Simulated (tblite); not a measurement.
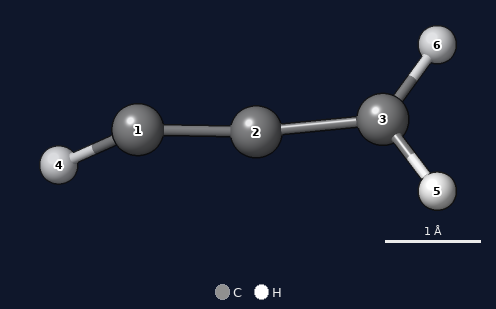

The structure as given in the input (ball-and-stick view, seen at a tilt; atoms are numbered from 1 in the order of the input). Bond lengths as drawn: C–C 1.25 to 1.35 Å and C–H 1.07 to 1.09 Å.

**C3H3 (charge −1): frequency calculation**

The run: frequency calculation of C3H3, charge −1, SMILES C#C[CH2-]. Method and program: GFN1-xTB, R-SCC (tblite 0.8.0).

The geometry was optimised with GFN1-xTB.

Input (run.py):
```python
"""GFN1-xTB harmonic vibrations"""
import json
import numpy as np
from tblite.interface import Calculator
from ase.data import atomic_masses

symbols = ["C", "C", "C", "H", "H", "H"]
numbers = np.array([6, 6, 6, 1, 1, 1])
positions = np.array([  # bohr
    [-2.156614, -1.751748, -0.923823],
    [-0.447336, -0.295345, -0.209472],
    [1.604793, 0.846796, 0.807006],
    [-3.855529, -1.692095, -2.029056],
    [3.346684, 1.071388, -0.256086],
    [1.508001, 1.821023, 2.611467],
])

xtb = Calculator("GFN1-xTB", numbers, positions, charge=-1, uhf=0)
xtb.set("verbosity", 0)
xtb.set("accuracy", 0.01)
wfn = xtb.singlepoint()
h = 0.002  # bohr
n = positions.size
H, D = np.zeros((n, n)), np.zeros((n, 3))
for a in range(n):
    g, d = [], []
    for sign in (1, -1):
        x = positions.ravel().copy()
        x[a] += sign * h
        xtb.update(x.reshape(-1, 3))
        y = xtb.singlepoint()
        g.append(y.get('gradient').ravel())
        d.append(y.get('dipole'))
    H[a], D[a] = (g[0] - g[1]) / (2 * h), (d[0] - d[1]) / (2 * h)
mass = np.repeat(atomic_masses[numbers], 3)
H = (H + H.T) / 2 / np.sqrt(np.outer(mass, mass))
# project out translations and rotations
com = positions - atomic_masses[numbers] @ positions / atomic_masses[numbers].sum()
T = [np.tile(v, len(numbers)) for v in np.eye(3)] + [np.cross(com, v).ravel() for v in np.eye(3)]
U, sv, _ = np.linalg.svd((np.array(T) * np.sqrt(mass)).T)
Q = U[:, (sv > 1e-3 * sv.max()).sum():]
w, V = np.linalg.eigh(Q.T @ H @ Q)
freq = np.sign(w) * np.sqrt(np.abs(w)) * 5140.487
inten = (((Q @ V).T / np.sqrt(mass)) @ D) ** 2
inten = inten.sum(axis=1) * 974.88
print(f"E = {wfn.get('energy'):.8f} Eh, max gradient {np.abs(wfn.get('gradient')).max():.2e} Eh/bohr")
print("mode   frequency/cm^-1   IR/(km/mol)")
for i, (v, s) in enumerate(zip(freq, inten), 1):
    print(f"{i:4d} {v:14.2f} {s:14.3f}")
zpe = freq[freq > 0].sum() / 2 / 219474.63
print(f"imaginary modes: {(freq < -10).sum()}, zero-point energy {zpe:.6f} Eh = {zpe * 2625.4996:.4f} kJ/mol")
out = {k: np.asarray(wfn.get(k)).tolist() for k in ("energy", "gradient", "charges", "dipole", "orbital-energies", "orbital-occupations")}
out.update(symbols=symbols, positions=(positions * 0.529177210903).tolist(), frequencies=freq.tolist(), intensities=inten.tolist(), zpe=zpe)
json.dump(out, open("results.json", "w"))
```

Run on 1 thread of Arm Neoverse V1, 24 GiB of memory available, shared host.

Launch command:
```bash
python run.py
```

Output:
```
E = -8.03845080 Eh, max gradient 2.13e-05 Eh/bohr
mode   frequency/cm^-1   IR/(km/mol)
   1         229.45        144.642
   2         362.81          2.279
   3         465.22          7.196
   4         584.25        355.799
   5         751.60         15.506
   6         976.50          6.666
   7        1165.21         18.844
   8        1423.72         16.062
   9        2085.47        901.153
  10        3021.22         47.087
  11        3051.93         68.385
  12        3168.31         21.634
imaginary modes: 0, zero-point energy 0.039380 Eh = 103.3915 kJ/mol
```

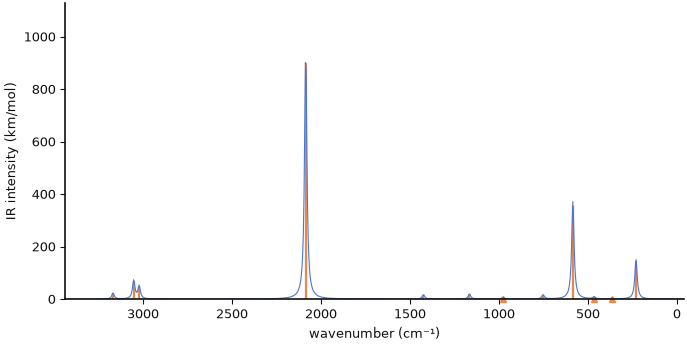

Harmonic infrared spectrum, unscaled: sticks (degenerate modes added up, dark ones marked on the axis) with a Lorentzian envelope of 16 cm⁻¹ full width, scaled to the tallest stick. 12 modes from 229 to 3168 cm⁻¹, none imaginary. The strongest line is at 2085 cm⁻¹ (901 km/mol). All modes, in cm⁻¹ (km/mol): 229 (145), 363 (2.3), 465 (7.2), 584 (356), 752 (15.5), 977 (6.7), 1165 (18.8), 1424 (16.1), 2085 (901), 3021 (47), 3052 (68), 3168 (22).

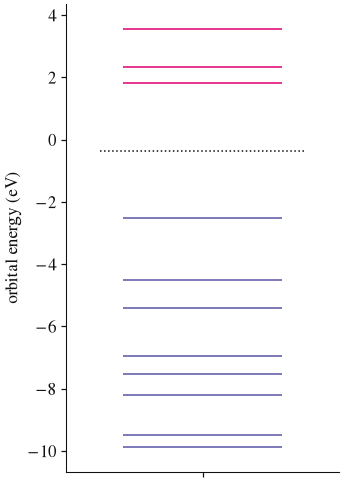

Orbital energies near the frontier; the dotted line parts filled from empty levels, and levels within 0.02 eV of each other stand side by side. Highest filled −2.53 eV, lowest empty 1.82 eV, 4.35 eV apart.

Key numbers:

| quantity | value |
| --- | --- |
| outcome | converged |
| total energy | −8.038451 hartree |
| basis functions | 18 |
| largest force | 0.001 eV/Å |
| HOMO | −2.53 eV |
| LUMO | 1.82 eV |
| zero-point energy | 0.039380 hartree |
| wavenumbers, lowest and highest | 229 and 3168 cm⁻¹ |
| peak memory | 0.069 GiB |

Remarks:

Settings chosen away from the usual ones: displacement.

The tblite run behind this (6 atoms in its input) took 0.22 s (wall time) on one thread of Arm Neoverse V1. The machine was shared with other jobs, which can slow a run.
